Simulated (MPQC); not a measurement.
# [BCl2]+ (SMILES Cl[B+]Cl): levels of theory compared

We compute a comparison of 6 runs (HF/STO-3G, HF/3-21G, HF/def2-SVP, HF/pcseg-2, B3LYP/6-31G*, PBE0/def2-SVP) of [BCl2]+. 

The results are computed with MPQC 2.3.1.

1 further run of the same task is left out (set aside as unsound or not needed).

**1. The system as given**

[BCl2]+ has 3 atoms, charge +1, and is taken as a singlet. As SMILES, `Cl[B+]Cl`. Geometry: relaxed at GFN2-xTB.

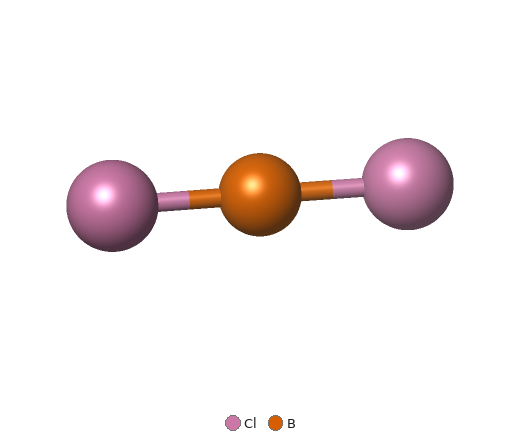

Viewed from a chosen angle; chlorine pink, boron orange.

**2. Energy and gradient at HF/STO-3G (run 1)**

File job.in:

```
% emacs should use -*- KeyVal -*- mode
molecule<Molecule>: (
   symmetry = c1
   unit = angstrom
   { atoms geometry } = {
      Cl [ -1.238380 0.766480 -0.591300 ]
      B  [ 0.000740 0.001360 0.000550 ]
      Cl [ 1.237640 -0.767840 0.590740 ]
   }
)
basis<GaussianBasisSet>: (
   name = "STO-3G"
   molecule = $:molecule
   basisdir = "."
   puream = yes
)
mpqc: (
   checkpoint = no
   savestate = no
   restart = no
   do_energy = yes
   do_gradient = yes
   optimize = no
   mole<CLHF>: (
      molecule = $:molecule
      basis = $:basis
      total_charge = 1
      memory = 1000000000
      print_evals = yes
      print_npa = yes
      maxiter = 120
      value_accuracy = 1e-08
      guess_wavefunction<CLHF>: (
         molecule = $:molecule
         total_charge = 1
         memory = 1000000000
         value_accuracy = 1e-3
         basis<GaussianBasisSet>: (
            name = "3-21G"
            molecule = $:molecule
         )
      )
   )
)
```

The basis set STO-3G is read from a file made from the Basis Set Exchange's data (not shown).

On the command line:

```bash
mpqc -o job.out job.in
```

The program printed:

```text
MPQC: Massively Parallel Quantum Chemistry
[...]
      CLSCF::init: total charge = 1
[...]
      nbasis = 35
[...]
      iter     1 energy = -937.5318361377 delta = 2.97461e-01
[...]
  LUMO is    20   A =  -0.123966
  total scf energy = -933.2696539103
[...]
Value of the MolecularEnergy: -933.2696539103
  Gradient of the MolecularEnergy:
      1    0.0699345353
      2   -0.0433035410
      3    0.0333900318
      4    0.0003525275
      5   -0.0002851377
      6    0.0001609587
      7   -0.0702870628
      8    0.0435886787
      9   -0.0335509905
  Function Parameters:
    value_accuracy    = 6.385954e-09 (1.000000e-08) (computed)
[...]
      symmetry = c1
[...]
```

Run time: 0.22 s. Hardware: 1 thread of Intel Xeon 6975P-C (Granite Rapids), shared host.

**3. Energy and gradient at HF/3-21G (run 2)**

File input.in:

```
molecule<Molecule>: (
    symmetry = c1
    unit = angstrom
    { atoms geometry } = {
        Cl [ -1.238380 0.766480 -0.591300 ]
        B  [ 0.000740 0.001360 0.000550 ]
        Cl [ 1.237640 -0.767840 0.590740 ]
    }
)
basis<GaussianBasisSet>: (
    name = "3-21G"
    molecule = $:molecule
    basisdir = "."
    puream = yes
)
mpqc: (
    checkpoint = no
    savestate = no
    restart = no
    do_energy = yes
    do_gradient = yes
    optimize = no
    mole<CLHF>: (
        molecule = $:molecule
        basis = $:basis
        total_charge = 1
        memory = 1000000000
        print_evals = yes
        print_npa = yes
        maxiter = 120
        value_accuracy = 1e-08
        guess_wavefunction<CLHF>: (
            molecule = $:molecule
            total_charge = 1
            memory = 1000000000
            value_accuracy = 1e-3
            basis<GaussianBasisSet>: (
                name = "STO-2G"
                molecule = $:molecule
            )
        )
    )
)
```

The basis set 3-21G is read from a file made from the Basis Set Exchange's data (not shown).

On the command line:

```bash
mpqc input.in > input.out
```

The program printed:

```text
MPQC: Massively Parallel Quantum Chemistry
[...]
      CLSCF::init: total charge = 1
[...]
      nbasis = 23
[...]
      iter     1 energy = -907.4541109842 delta = 5.30205e-01
[...]
  LUMO is    20   A =  -0.174933
  total scf energy = -938.8374379273
[...]
Value of the MolecularEnergy: -938.8374379273
  Gradient of the MolecularEnergy:
      1    0.0428774463
      2   -0.0266256217
      3    0.0204633613
      4    0.0003361616
      5   -0.0000976047
      6    0.0001726607
      7   -0.0432136079
      8    0.0267232263
      9   -0.0206360220
  Function Parameters:
    value_accuracy    = 4.470257e-09 (1.000000e-08) (computed)
[...]
      symmetry = c1
[...]
```

It took 0.32 s on 1 thread of Intel Xeon 6975P-C (Granite Rapids), shared host.

Runs 3 to 5 aren't shown in full; the table further down has their settings and results.

**4. Energy and gradient at PBE0/def2-SVP (run 6)**

File input.in:

```
% emacs should use -*- KeyVal -*- mode
molecule<Molecule>: (
    symmetry = c1
    unit = angstrom
    { atoms geometry } = {
        Cl [ -1.238380       0.766480      -0.591300 ]
        B  [ 0.000740       0.001360       0.000550 ]
        Cl [ 1.237640      -0.767840       0.590740 ]
    }
)
basis<GaussianBasisSet>: (
    name = "def2-SVP"
    molecule = $:molecule
    basisdir = "."
    puream = yes
)
mpqc: (
    checkpoint = no
    savestate = no
    restart = no
    do_energy = yes
    do_gradient = yes
    optimize = no
    mole<CLKS>: (
        molecule = $:molecule
        basis = $:basis
        total_charge = 1
        memory = 1000000000
        print_evals = yes
        print_npa = yes
        maxiter = 120
        value_accuracy = 1e-08
        functional<SumDenFunctional>: (
            a0 = 0.25
            coefs = [ 0.75 1 ]
            funcs: [ <PBEXFunctional>: () <PBECFunctional>: () ]
        )
        integrator<RadialAngularIntegrator>: ( grid = xfine )
        guess_wavefunction<CLHF>: (
            molecule = $:molecule
            total_charge = 1
            memory = 1000000000
            value_accuracy = 1e-3
            basis<GaussianBasisSet>: (
                name = "STO-3G"
                molecule = $:molecule
            )
        )
    )
)
```

The basis set def2-SVP is read from a file made from the Basis Set Exchange's data (not shown).

On the command line:

```bash
mpqc input.in > input.out
```

The program printed:

```text
MPQC: Massively Parallel Quantum Chemistry
[...]
      CLSCF::init: total charge = 1
[...]
      nbasis = 23
[...]
      iter     1 energy = -932.6911560870 delta = 5.24726e-01
[...]
  Integrated electron density error = -0.000836865715
  iter     1 energy = -943.9798387457 delta = 2.34882e-01
  Integrated electron density error = 0.000057503773
  iter     2 energy = -944.2692842771 delta = 5.98846e-02
[...]
  Integrated electron density error = -0.000000292673
  iter    12 energy = -944.3316343534 delta = 1.63232e-07
  Integrated electron density error = -0.000000292672
  iter    13 energy = -944.3316343535 delta = 7.21297e-08
  Integrated electron density error = -0.000000292673
  iter    14 energy = -944.3316343535 delta = 3.42900e-08
[...]
  LUMO is    20   A =  -0.295651
  total scf energy = -944.3316343535
[...]
  Integrated electron density error = -0.000000294127
  Total Gradient:
[...]
Value of the MolecularEnergy: -944.3316343535
  Gradient of the MolecularEnergy:
      1    0.0325767519
      2   -0.0202185463
      3    0.0155479484
      4    0.0003084127
      5   -0.0001284962
      6    0.0001543133
      7   -0.0328851646
      8    0.0203470425
      9   -0.0157022617
  Closed Shell Kohn-Sham (CLKS) Parameters:
    Function Parameters:
[...]
        symmetry = c1
[...]
```

Run time: 8.1 s. Hardware: 1 thread of Intel Xeon 6975P-C (Granite Rapids), shared host; peak memory 0.096 GiB.

**5. All runs side by side**

| run | level | starting guess | integration grid | energy (Eh) | HOMO energy (eV) | LUMO energy (eV) | HOMO–LUMO gap (eV) | wall time |
| --- | --- | --- | --- | --- | --- | --- | --- | --- |
| 1 | HF/STO-3G | 3-21G | – | -933.269654 | -20.46 | -3.37 | 17.09 | 0.22 s |
| 2 | HF/3-21G | STO-2G | – | -938.837438 | -20.62 | -4.76 | 15.86 | 0.32 s |
| 3 | HF/def2-SVP | STO-2G | – | -943.125032 | -20.45 | -4.04 | 16.42 | 0.9 s |
| 4 | HF/pcseg-2 | 3-21G | – | -943.469877 | -20.32 | -4.17 | 16.15 | 13 s |
| 5 | B3LYP/6-31G* (spherical functions) | 3-21G | xfine | -944.960905 | -16.85 | -8.31 | 8.54 | 7.5 s |
| 6 | PBE0/def2-SVP | STO-3G | xfine | -944.331634 | -17.26 | -8.05 | 9.21 | 8.1 s |

**6. Summary of results**

| quantity | value |
| --- | --- |
| run 6: total energy | -944.33163 Eh |
| run 6: HOMO energy | -17.26 eV |
| run 6: LUMO energy | -8.05 eV |
| run 6: HOMO–LUMO gap | 9.21 eV |
| run 6: largest force on an atom | 2.146 eV/Å |

What this shows: The HOMO–LUMO gap runs from 8.54 eV (B3LYP/6-31G*) to 17.09 eV (HF/STO-3G). The two ends differ in method and basis. Totals of different functionals can't be ranked against each other. In run 1 the basis is minimal, so the values are rough. All runs together took 30 s, the longest 13 s.
